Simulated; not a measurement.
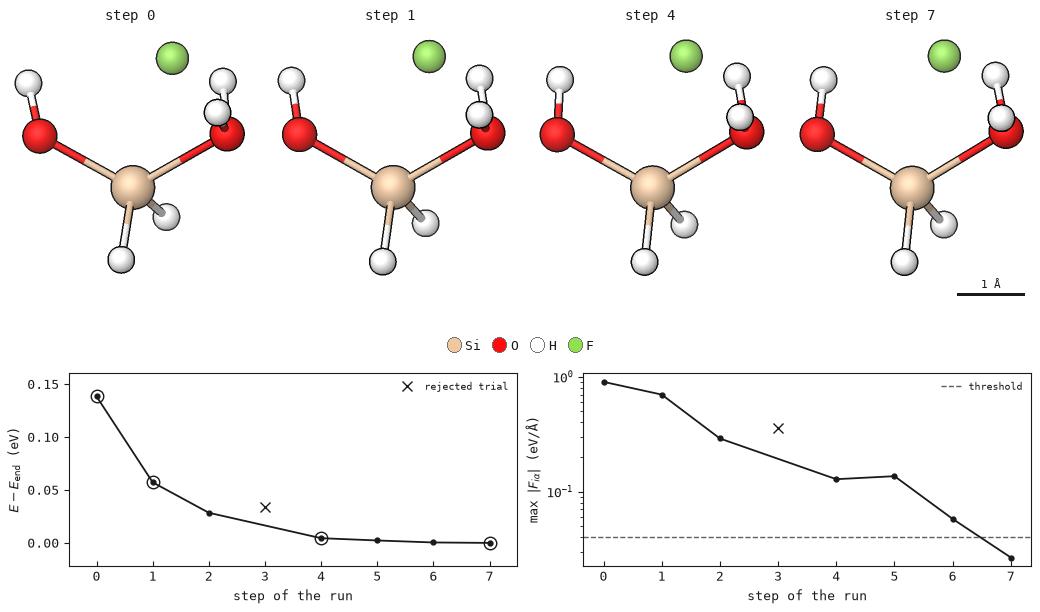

Frames of a constrained relaxation of SiH5O2F, marked on the history of the run. Style: ball-and-stick. Shown at a tilt.

The reaction that was planned forms Si1–F7, O2–H6 and breaks Si1–O2, H6–F7 (atoms numbered from 1 in input order).

Theory: RKS PBE0-D4/def2-SVP. Settings: held fixed: the distance between atoms 1 (Si) and 7 (F), the distance between atoms 2 (O) and 6 (H), the distance between atoms 1 (Si) and 2 (O), the distance between atoms 6 (H) and 7 (F), counting from 1; force threshold 0.04 eV/Å; at most 150 steps.

Describe the path.

Answer. The atom that moves furthest after the best rigid fit is an H atom (0.24 Å). Largest moves by element: H 0.24 Å, F 0.13 Å, O 0.07 Å, Si 0.02 Å. Among the contacts that change: O–Si 1.609 → 1.646 Å, H–Si 1.440 → 1.476 Å, H–Si 1.462 → 1.492 Å, H–O 0.961 → 0.967 Å. Bond angles that change, for instance: Si–O–H 118.1° → 105.3°, H–Si–H 113.4° → 109.2°, H–Si–O 98.9° → 102.9°. The energy falls by 0.138 eV in 6 accepted moves (7 points after the start). The largest force component left free by the constraints goes from 0.9 to 0.027 eV/Å. The line search rejected the trial step at point 3 of the run, counted from 0. The run took 7 s on 4 threads of Arm Neoverse V2, with other jobs on the host. From step 0 to 1: an H atom moves most (0.09 Å), energy −0.081 eV. From step 1 to 4: an H atom moves most (0.13 Å), energy −0.053 eV. From step 4 to 7: an H atom moves most (0.05 Å), energy −0.004 eV.

```tsv
step	E − E(0), eV	largest force component, eV/Å	note
0	0.0000	0.9020	
1	-0.0811	0.6988	
2	-0.1099	0.2900	
3	-0.1047	0.3606	rejected
4	-0.1339	0.1283	
5	-0.1361	0.1363	
6	-0.1379	0.0579	
7	-0.1384	0.0267
```
